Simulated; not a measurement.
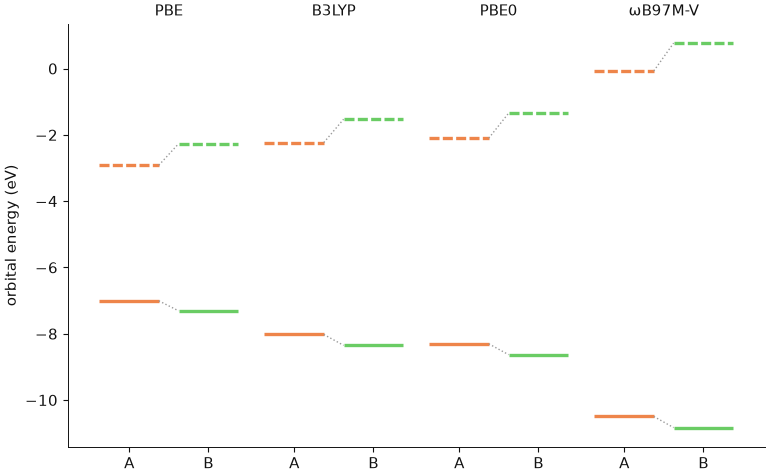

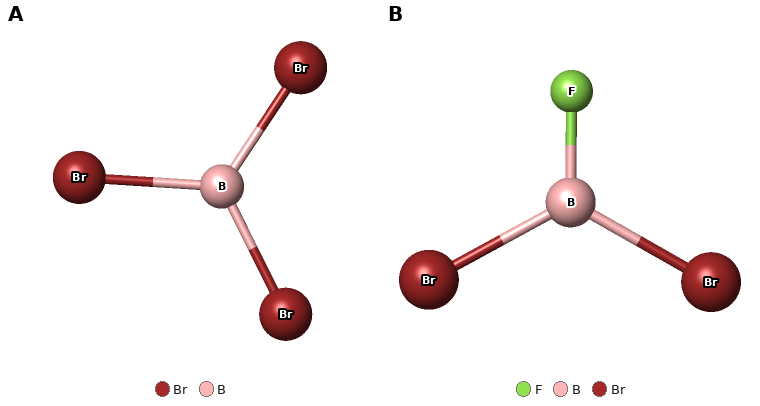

One change: A, BBr₃ (SMILES BrB(Br)Br), becomes B, BBr₂F (SMILES FB(Br)Br). Br on B is replaced by F. HOMO (solid) and LUMO (dashed) computed in def2-TZVPP at PBE0-D4/def2-TZVP geometries, both minima by their frequencies, gas phase. Empty levels above zero depend strongly on the basis.

What does the change do to HOMO and LUMO?

Answer. PBE: the HOMO falls by 0.30 eV, the LUMO rises by 0.65 eV, and the separation goes from 4.09 to 5.04 eV. B3LYP: the HOMO falls by 0.33 eV, the LUMO rises by 0.70 eV, and the separation goes from 5.79 to 6.82 eV. PBE0: the HOMO falls by 0.33 eV, the LUMO rises by 0.75 eV, and the separation goes from 6.21 to 7.29 eV. ωB97M-V: the HOMO falls by 0.34 eV, the LUMO rises by 0.84 eV, and the separation goes from 10.43 to 11.60 eV.

Do the functionals agree on the effect?

Answer. They agree on the direction for both levels; the HOMO shift lies between −0.34 and −0.30 eV and the LUMO shift between 0.65 and 0.84 eV, while the separations themselves differ by up to 6.6 eV between functionals.
